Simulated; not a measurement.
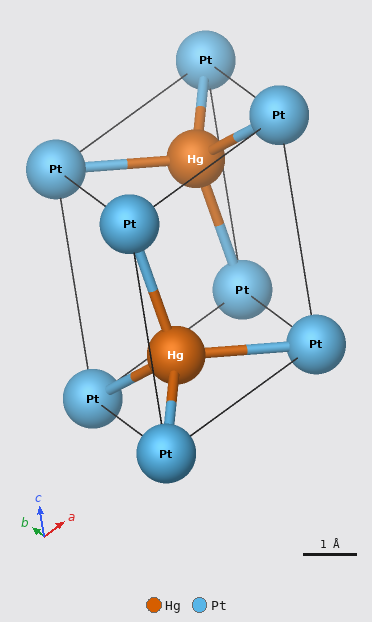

Fig. 1: The structure (ball-and-stick view of the reduced cell, seen slightly off an axis).

# Single-point calculation of Hg$_{2}$Pt

- system: Hg$_{2}$Pt (3 atoms in the cell)
- method: DFT, PBE, paw_fr, spin-orbit coupling

The structure was made by a generator, so it may or may not be a known phase. The run did not end well.

## Output
```
Engine: dft, aarch64-unknown-linux-gnu
Pseudopotentials: kind: paw_fr
Pseudopotential: Hg, paw_fr, valence charge 20, recommended cutoff 420 eV (normal), Hg.paw#standard-fr
Pseudopotential: Pt, paw_fr, valence charge 18, recommended cutoff 420 eV (normal), Pt.paw#standard-fr
Functional definition: PBE
  parameter kappa = 0.804
  parameter beta = 0.06672455060314922
  exchange = pbe_x(kappa = kappa, mu = beta*pi^2/3)
  correlation = pbe_c(beta = beta)
non-collinear run that drives no moment, with spin-orbit: no starting moment large enough to seed its density (crystal.atoms[].spin), no starting occupations that ask for one, no magnetisation constraint and no magnetic field, so the semilocal B_xc is pinned to zero
Crystal: 3 atoms, lattice volume = 69.086 Å³
Basis set: ecut = 420 eV, 1363 PW (Γ), exchange–correlation on 64×64×64 points (8 copies of the dense FFT grid, shifted against one another)
Bands: 70, of which v1, the nominal top of the filled ones, is band 58 counted from 1 (57 counted from 0)
Symmetry: 12 space group operations + 12 with time reversal
Magnetic group: BNS 166.98 (UNI 1328), of the structure as read, at distance tolerance 4.1e-5 Å
k-points: 189 of 1728
Projection manifold: j_resolved (fully-relativistic pseudo-atomic orbitals)
Non-local potential: Hg, projectors of the file, l = 0: 3, l = 1: 4, l = 2: 4, l = 3: 2
Non-local potential: Pt, projectors of the file, l = 0: 3, l = 1: 4, l = 2: 4, l = 3: 2
PAW form: soft (Blöchl's): semilocal exchange-correlation on the pseudo side does not see the compensation charge
PAW one-centre angular grid: Hg, 590 points (default); XC on 64 Gauss nodes
PAW one-centre angular grid: Pt, 590 points (default); XC on 64 Gauss nodes
Initial density: superposition of atomic densities (chi_scale 0.1, normalization cell, long waves kept (reshape's long-wave potential 0.00 eV rms))
Initial wavefunctions: pseudopotential atomic-orbital guess
Functional: x = pbe(κ = 0.804, μ = 0.2195149727645171), c = pbe(β = 0.06672455060314922)
SCF iter   1: F=—  HF=-40266.189647 eV  |F-HF|=—  |Δ(HF+E_count)|=         —  Δρ=5.80e-2  dr2=3.00e0  dr2_m=0.00e0 (ungated)  ethr=3.10e-3  |M|=0.00e0 ∫|m|=0.00e0 μB  |m|>n=0.0e0 m-floor=0.0e0 τ_xc=0.0e0  β_m=0.30  ⟨swp⟩=6.3  Hψ=28556  notcnv=0  defer=232
preconditioner: auto → Kerker (q_TF=auto, 2.650 Å⁻¹)  [metal: Δε(μ)=0.041 eV  Ē_g=10.279 eV  σ=0.100 eV  W_gap=0.23  n_scr=14 (ndim 8)  ℏωp=26.0 eV  f_vac=0.089  D(μ)=1.47/eV (n_scr^D=14)]
spin=Noncollinear: Kerker preconditioning applied to the charge; magnetization (m_x, m_y, m_z) channels mix plain (no charge-response kernel on spin).
SCF iter   2: F=—  HF=-40265.747751 eV  |F-HF|=—  |Δ(HF+E_count)|=   4.42e-1  Δρ=2.99e-2  dr2=6.58e-1  dr2_m=0.00e0 (ungated)  ethr=3.10e-3  |M|=0.00e0 ∫|m|=0.00e0 μB  |m|>n=0.0e0 m-floor=0.0e0 τ_xc=0.0e0  β_m=0.44  ⟨swp⟩=2.0  Hψ=8430  notcnv=0  defer=990
SCF iter   3: F=—  HF=-40265.644486 eV  |F-HF|=—  |Δ(HF+E_count)|=   1.03e-1  Δρ=9.98e-3  dr2=6.38e-2  dr2_m=0.00e0 (ungated)  ethr=1.13e-3  |M|=0.00e0 ∫|m|=0.00e0 μB  |m|>n=0.0e0 m-floor=0.0e0 τ_xc=0.0e0  β_m=0.72  ⟨swp⟩=2.0  Hψ=7758  notcnv=0  defer=994
SCF iter   4: F=—  HF=-40265.643258 eV  |F-HF|=—  |Δ(HF+E_count)|=   1.23e-3  Δρ=2.28e-3  dr2=3.71e-3  dr2_m=0.00e0 (ungated)  ethr=1.10e-4  |M|=0.00e0 ∫|m|=0.00e0 μB  |m|>n=0.0e0 m-floor=0.0e0 τ_xc=0.0e0  β_m=0.86  ⟨swp⟩=2.1  Hψ=10934  notcnv=0  defer=994
SCF iter   5: F=—  HF=-40265.643475 eV  |F-HF|=—  |Δ(HF+E_count)|=   2.17e-4  Δρ=6.72e-4  dr2=2.90e-4  dr2_m=0.00e0 (ungated)  ethr=6.39e-6  |M|=0.00e0 ∫|m|=0.00e0 μB  |m|>n=0.0e0 m-floor=0.0e0 τ_xc=0.0e0  β_m=0.93  ⟨swp⟩=2.0  Hψ=9102  notcnv=0  defer=994
SCF iter   6: F=—  HF=-40265.643581 eV  |F-HF|=—  |Δ(HF+E_count)|=   1.06e-4  Δρ=1.78e-4  dr2=3.90e-5  dr2_m=0.00e0 (ungated)  ethr=5.01e-7  |M|=0.00e0 ∫|m|=0.00e0 μB  |m|>n=0.0e0 m-floor=0.0e0 τ_xc=0.0e0  β_m=0.96  ⟨swp⟩=2.6  Hψ=10014  notcnv=0  defer=994
SCF iter   7: F=—  HF=-40265.643771 eV  |F-HF|=—  |Δ(HF+E_count)|=   1.90e-4  Δρ=8.70e-5  dr2=1.28e-5  dr2_m=0.00e0 (ungated)  ethr=6.72e-8  |M|=0.00e0 ∫|m|=0.00e0 μB  |m|>n=0.0e0 m-floor=0.0e0 τ_xc=0.0e0  β_m=0.98  ⟨swp⟩=2.1  Hψ=8286  notcnv=0  defer=994
SCF iter   8: F=—  HF=-40265.643785 eV  |F-HF|=—  |Δ(HF+E_count)|=   1.32e-5  Δρ=3.33e-5  dr2=1.36e-6  dr2_m=0.00e0 (ungated)  ethr=2.20e-8  |M|=0.00e0 ∫|m|=0.00e0 μB  |m|>n=0.0e0 m-floor=0.0e0 τ_xc=0.0e0  β_m=0.99  ⟨swp⟩=2.0  Hψ=8778  notcnv=0  defer=994
```

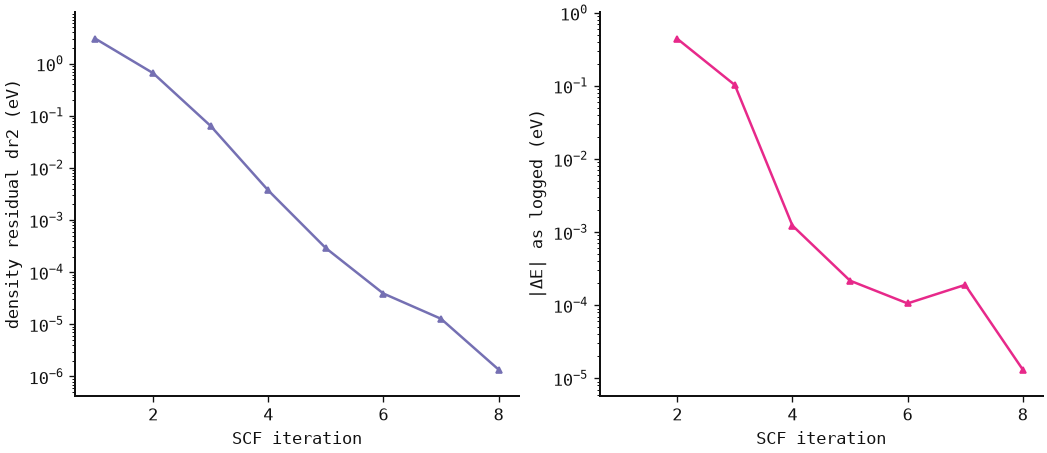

Fig. 2: Convergence of the self-consistent field: density residual dr2 and size of the energy change against the SCF iteration. The run ended after 8 iterations.

This output came from the following input.

## The input
```yaml
crystal:
  lattice:
    - [2.3024466057, 1.3293181676, 3.7620064162]
    - [-2.3024466057, 1.3293181676, 3.7620064162]
    - [0.0, -2.6586363352, 3.7620064162]
  atoms:
    - { symbol: Hg, position: [0.2499263524, 0.2499263524, 0.2499263524] }
    - { symbol: Hg, position: [0.7500736476, 0.7500736476, 0.7500736476] }
    - { symbol: Pt, position: [0.0, 0.0, 0.0] }
basis:
  ecutwfc: 420
kpoints:
  mp_grid: { grid: [12, 12, 12] }
hamiltonian:
  xc: pbe
  pseudopotentials: { kind: paw_fr }
scf:
  occupations: { method: gaussian, width: 0.1 }
output:
  forces: true
  eigenvalues: true
  stress: true
magnetization:
  noncollinear: true
  spin_orbit: true
```

Launch command:
```bash
dft run input.yaml --threads 1 --pin off --max-ram 2560MiB --backend cpu --events-out ev --progress --plain --runs-dir out
```

## Outcome

| quantity | value |
| --- | --- |
| outcome | stopped at the time limit |
| space group (tolerance 0.01 Å) | Fm-3m (225) |
| hardware | 1 thread of Arm Neoverse V1, 24 GiB of memory available, shared host |
| wall time | 2.2 min |
| peak memory | 1.3 GiB |

## Diagnosis

Settings chosen away from the usual ones: hamiltonian.pseudopotentials set to {"kind": "paw_fr"}; magnetization set to {"noncollinear": true, "spin_orbit": true}. The run was cut off by its time limit, so the output is incomplete.
